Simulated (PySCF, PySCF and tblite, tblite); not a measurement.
# C8H7F: a path driven as rotation about a bond, and NMR exchange, part 2 of 2

PySCF and tblite. Atoms count from 0.

## Step 7: Shieldings, saddle of leg 1: PBE0/pcSseg-1

Job settings and geometry (Å):

```
{"job": {"kind": "nmr", "xc": "PBE0", "basis": "pcSseg-1", "pop": false}, "charge": 0, "multiplicity": 1}
C     -3.725111     0.741991    -0.548110
C     -2.518389     0.540334    -1.039172
F     -1.925604     1.505744    -1.786401
C     -1.691870    -0.677743    -0.882650
C     -0.787754    -0.796155     0.039702
C      0.108692    -0.897037     0.981800
C      1.452689    -0.493462     0.817356
C      2.598567    -0.150960     0.692445
C      3.975287     0.260122     0.544136
H     -4.254313     1.661418    -0.724118
H     -4.206855    -0.012577     0.044244
H     -1.863806    -1.466343    -1.606436
H     -0.154380    -1.314642     1.947425
H      4.638217    -0.592541     0.693236
H      4.216950     1.026496     1.280916
H      4.137680     0.665355    -0.454373
```

The program printed:

```text
coarse grid: 14120 points
cycle   1  E = -408.0984950531  dE =  1.416e+00  |g| = 5.769e-01  |ddm| = 4.162e+00
cycle   2  E = -408.0608569665  dE =  3.764e-02  |g| = 7.421e-01  |ddm| = 1.226e+00
cycle   3  E = -408.1662569729  dE = -1.054e-01  |g| = 1.323e-01  |ddm| = 6.868e-01
cycle   4  E = -408.1704026942  dE = -4.146e-03  |g| = 4.517e-02  |ddm| = 1.656e-01
cycle   5  E = -408.1708760752  dE = -4.734e-04  |g| = 1.566e-02  |ddm| = 4.823e-02
cycle   6  E = -408.1709270473  dE = -5.097e-05  |g| = 3.073e-03  |ddm| = 1.574e-02
cycle   7  E = -408.1709289681  dE = -1.921e-06  |g| = 1.064e-03  |ddm| = 3.704e-03
final grid: 138872 points
cycle   8  E = -408.2337518514  dE = -3.548e-05  |g| = 7.836e-03  |ddm| = 6.149e-02
cycle   9  E = -408.2337453994  dE =  6.452e-06  |g| = 1.018e-02  |ddm| = 1.503e-02
cycle  10  E = -408.2337656576  dE = -2.026e-05  |g| = 1.870e-03  |ddm| = 8.170e-03
cycle  11  E = -408.2337663548  dE = -6.972e-07  |g| = 5.208e-04  |ddm| = 1.872e-03
cycle  12  E = -408.2337664137  dE = -5.886e-08  |g| = 1.844e-04  |ddm| = 4.880e-04
cycle  13  E = -408.2337664209  dE = -7.275e-09  |g| = 3.638e-05  |ddm| = 1.543e-04
cycle  14  E = -408.2337664212  dE = -3.005e-10  |g| = 1.183e-05  |ddm| = 3.654e-05
converged SCF energy = -408.2337664212

GIAO shielding tensors (ppm)
atom      isotropic    diamagn.    paramagn.     s11        s22        s33       span
  0 C       86.436     256.825    -170.389    -12.218    112.462    159.064    171.282
  1 C       17.273     249.894    -232.621    -92.686     70.404     74.102    166.789
  2 F      245.262     477.501    -232.239    149.167    271.654    314.964    165.797
  3 C       94.265     262.478    -168.212     12.492    118.069    152.236    139.744
  4 C      -46.319     266.631    -312.950    -58.618    -52.419    -27.919     30.699
  5 C      103.691     265.374    -161.683     26.069    121.604    163.400    137.331
  6 C      111.560     257.165    -145.605     25.187     30.693    278.800    253.613
  7 C       84.809     268.686    -183.877     16.770     18.061    219.597    202.827
  8 C      180.963     253.768     -72.805    173.247    174.752    194.889     21.642
  9 H       26.697      28.493      -1.796     23.869     25.320     30.902      7.034
 10 H       27.135      30.812      -3.676     24.797     25.839     30.769      5.972
 11 H       25.385      30.620      -5.236     22.983     26.362     26.808      3.825
 12 H       25.964      30.144      -4.181     22.169     26.986     28.736      6.567
 13 H       29.508      26.304       3.204     24.500     27.704     36.319     11.819
 14 H       29.494      28.221       1.273     24.525     27.732     36.225     11.700
 15 H       29.534      31.141      -1.607     24.471     27.987     36.144     11.672
```

Wall time 45 s (1 thread of AMD EPYC, shared host); peak memory 0.85 GiB.

In short: HOMO -6.87 eV, LUMO -0.80 eV; dipole 1.46 D.

## Step 8: Shieldings, end: PBE0/pcSseg-1

Job settings and geometry (Å):

```
{"job": {"kind": "nmr", "xc": "PBE0", "basis": "pcSseg-1", "pop": false}, "charge": 0, "multiplicity": 1}
C     -2.906268     1.186376    -0.173630
C     -2.709790     0.289045    -1.130741
F     -3.505932     0.308831    -2.227740
C     -1.711821    -0.766946    -1.176808
C     -0.845224    -1.004680    -0.232110
C      0.019420    -1.244846     0.712677
C      1.299956    -0.648008     0.767781
C      2.391719    -0.148351     0.833366
C      3.702752     0.452721     0.912448
H     -3.682515     1.924931    -0.253097
H     -2.284483     1.188926     0.700999
H     -1.726876    -1.375750    -2.073181
H     -0.218978    -1.936830     1.513869
H      4.362518    -0.164409     1.522223
H      3.630486     1.443480     1.361625
H      4.129381     0.549625    -0.085780
```

The program printed:

```text
coarse grid: 14120 points
cycle   1  E = -408.1081049103  dE =  1.425e+00  |g| = 5.696e-01  |ddm| = 4.200e+00
cycle   2  E = -408.0735777187  dE =  3.453e-02  |g| = 7.189e-01  |ddm| = 1.270e+00
cycle   3  E = -408.1736747565  dE = -1.001e-01  |g| = 1.319e-01  |ddm| = 7.283e-01
cycle   4  E = -408.1778801854  dE = -4.205e-03  |g| = 4.822e-02  |ddm| = 1.674e-01
cycle   5  E = -408.1784090514  dE = -5.289e-04  |g| = 1.802e-02  |ddm| = 4.942e-02
cycle   6  E = -408.1784717498  dE = -6.270e-05  |g| = 6.535e-03  |ddm| = 1.802e-02
cycle   7  E = -408.1784809923  dE = -9.242e-06  |g| = 2.601e-03  |ddm| = 6.601e-03
final grid: 138872 points
cycle   8  E = -408.2409012813  dE = -3.223e-05  |g| = 8.514e-03  |ddm| = 6.517e-02
cycle   9  E = -408.2408674966  dE =  3.378e-05  |g| = 1.461e-02  |ddm| = 1.883e-02
cycle  10  E = -408.2409172469  dE = -4.975e-05  |g| = 2.986e-03  |ddm| = 1.213e-02
cycle  11  E = -408.2409195042  dE = -2.257e-06  |g| = 5.575e-04  |ddm| = 2.606e-03
cycle  12  E = -408.2409195619  dE = -5.774e-08  |g| = 1.622e-04  |ddm| = 6.384e-04
cycle  13  E = -408.2409195671  dE = -5.188e-09  |g| = 5.904e-05  |ddm| = 1.692e-04
cycle  14  E = -408.2409195679  dE = -8.444e-10  |g| = 1.540e-05  |ddm| = 6.233e-05
converged SCF energy = -408.2409195679

GIAO shielding tensors (ppm)
atom      isotropic    diamagn.    paramagn.     s11        s22        s33       span
  0 C       87.642     259.862    -172.220    -13.768    110.322    166.371    180.138
  1 C       18.307     256.534    -238.226    -81.485     63.439     72.968    154.453
  2 F      268.536     476.019    -207.483    181.151    304.336    320.122    138.971
  3 C       91.170     259.151    -167.981     18.908    113.020    141.582    122.674
  4 C      -46.827     266.590    -313.417    -58.299    -44.588    -37.594     20.704
  5 C       99.668     266.034    -166.365     18.116    118.819    162.070    143.954
  6 C      111.920     257.893    -145.973     26.464     30.813    278.484    252.020
  7 C       85.041     268.767    -183.726     17.568     17.826    219.729    202.162
  8 C      180.971     254.125     -73.154    173.336    174.703    194.875     21.539
  9 H       26.496      27.575      -1.079     23.857     25.209     30.421      6.564
 10 H       26.647      35.111      -8.464     24.595     25.425     29.921      5.326
 11 H       25.718      30.559      -4.842     23.074     26.408     27.671      4.598
 12 H       25.672      29.728      -4.056     22.077     26.649     28.290      6.213
 13 H       29.498      25.887       3.611     24.538     27.695     36.261     11.723
 14 H       29.497      30.344      -0.847     24.458     27.836     36.199     11.741
 15 H       29.527      30.207      -0.680     24.490     27.858     36.235     11.745
```

Run time: 49 s. Hardware: 1 thread of AMD EPYC, shared host; peak memory 0.85 GiB.

This run: HOMO -6.89 eV, LUMO -1.15 eV; dipole 2.42 D.

## Step 9: The path in numbers

Job settings and geometry (Å):

```
{"job": {"smiles": "C=C(F)C=C=CC#CC", "charge": 0, "mult": 1, "motion": "rotation", "what": "diene or enone", "atoms": [1, 3], "drives": [{"terms": [["t", [0, 1, 3, 4], 0.25], ["t", [0, 1, 3, 11], 0.25], ["t", [2, 1, 3, 4], 0.25], ["t", [2, 1, 3, 11], 0.25]], "by": 180, "n": 12}], "study": "path", "level": {"kind": "nmr", "xc": "PBE0", "basis": "pcSseg-1"}, "fields": [200, 360, 800], "first": 4, "seed": 974, "kind": "path"}, "charge": 0, "multiplicity": 1}
C     -3.685611     0.701715    -1.247821
C     -2.645713     0.547711    -0.437477
F     -2.287444     1.571021     0.373383
C     -1.819641    -0.640932    -0.317194
C     -0.800758    -0.737634     0.492540
C      0.210651    -0.811305     1.309899
C      1.530664    -0.457795     0.948616
C      2.658122    -0.157271     0.658397
C      4.013454     0.203314     0.312553
H     -4.240490     1.621764    -1.269271
H     -3.996709    -0.089348    -1.902757
H     -2.105992    -1.468859    -0.952571
H      0.071280    -1.164543     2.326235
H      4.685068    -0.632155     0.511517
H      4.332818     1.060467     0.905718
H      4.072701     0.462793    -0.744274
```

The program printed:

```text
stationary points (kcal/mol above the start)
  n  kind          group   xTB      DFT    lowest mode
  0  minimum      C1       0.00     0.00      13.1
  1  saddle       C1       5.17     6.29     -67.1
  2  minimum      C1      -0.01     1.64     -16.2

GFN2-xTB energies: T/K, barrier G, reaction G (kcal/mol), k forward, k back (1/s)
 150.00     4.94    -0.03   1.99e+05    1.8e+05
 200.00     4.99    -0.03   1.48e+07   1.38e+07
 250.00     5.05    -0.03   2.01e+08   1.89e+08
 298.15     5.12    -0.03    1.1e+09   1.04e+09
 350.00     5.20    -0.03   4.11e+09   3.92e+09
 400.00     5.29    -0.04   1.07e+10   1.02e+10
 500.00     5.49    -0.04   4.13e+10   3.96e+10

PBE0/pcSseg-1 + D3(BJ) energies: T/K, barrier G, reaction G (kcal/mol), k forward, k back (1/s)
 150.00     6.06     1.61   4.65e+03   1.05e+06
 200.00     6.11     1.62   8.84e+05   5.14e+07
 250.00     6.17     1.61   2.11e+07   5.44e+08
 298.15     6.24     1.61   1.66e+08   2.53e+09
 350.00     6.32     1.61   8.22e+08   8.33e+09
 400.00     6.41     1.61   2.61e+09   1.98e+10
 500.00     6.61     1.60   1.34e+10   6.71e+10
```

Barriers by level (kcal/mol; entropies in cal/(mol K)). Zero-point and thermal terms come from xTB in every row. ΔG‡ leaves symmetry out; the rate counts one path; effective ΔG‡, where given, is the barrier that would give that rate by Eyring's equation alone:

```
                 level   ΔE‡  with zero-point   ΔH‡   ΔS‡  ΔG‡ (298 K)  ΔE of reaction  k at 298 K (1/s)  effective ΔG‡
              GFN2-xTB  5.17             4.90  4.47  -2.2         5.12           -0.01           1.1e+09           5.12
PBE0/pcSseg-1 + D3(BJ)  6.29             6.02  5.59  -2.2         6.24            1.64           1.7e+08           6.24
```

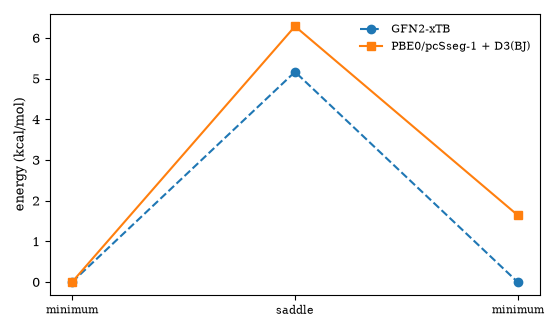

The xTB stationary points, at both levels.

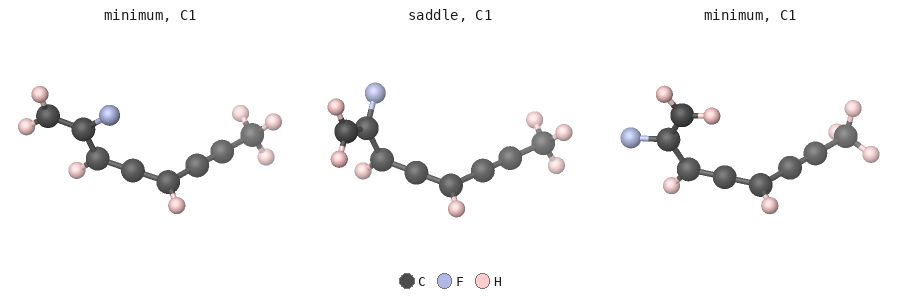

The stationary points in order.

Sites that the driver pairs across this motion, and where their lines would merge (no couplings; faster rotations or exchange between molecules can average them sooner):

```
nucleus        sites: shielding (ppm)  proton frequency (MHz)  spread (Hz)  coalescence (K)  lines at 298 K
    ¹⁹F    F2: 274.8; F2 (end): 268.5                     800         4739        not given               –
     ¹H  H10: 27.13; H10 (end): 26.65                     800          387        not given               –
     ¹H    H9: 26.74; H9 (end): 26.50                     800          197        not given               –
    ¹³C      C0: 87.1; C0 (end): 87.6                     800          114        not given               –
    ¹³C      C5: 99.2; C5 (end): 99.7                     800           96        not given               –
    ¹³C    C6: 111.5; C6 (end): 111.9                     800           93        not given               –
```

A dash: the driver gave no coalescence for this row (it judged the minor form too scarce).

Rows that set an atom against itself at the end compare its shielding in the two forms.

## Step 10: Outcome

The summary covers parts 1 to 2.

| quantity | value |
| --- | --- |
| barrier (PBE0/pcSseg-1 + D3(BJ)) | ΔE‡ 6.3, ΔG‡(298 K) 6.2 kcal/mol |
| barrier (GFN2-xTB) | ΔE‡ 5.2 kcal/mol |
| rate at 298 K | 1.7e+08 s⁻¹ |
| end of the path | 1.6 kcal/mol from the start (xTB finds it level with the start) |

In words: The barrier is 6.3 kcal/mol at the DFT level (xTB: 5.2); with thermal terms and the count of paths the DFT value gives a rate of 1.7e+08 s⁻¹ at 298 K. An error of 1.4 kcal/mol changes that rate tenfold. A minimum keeps an imaginary mode.
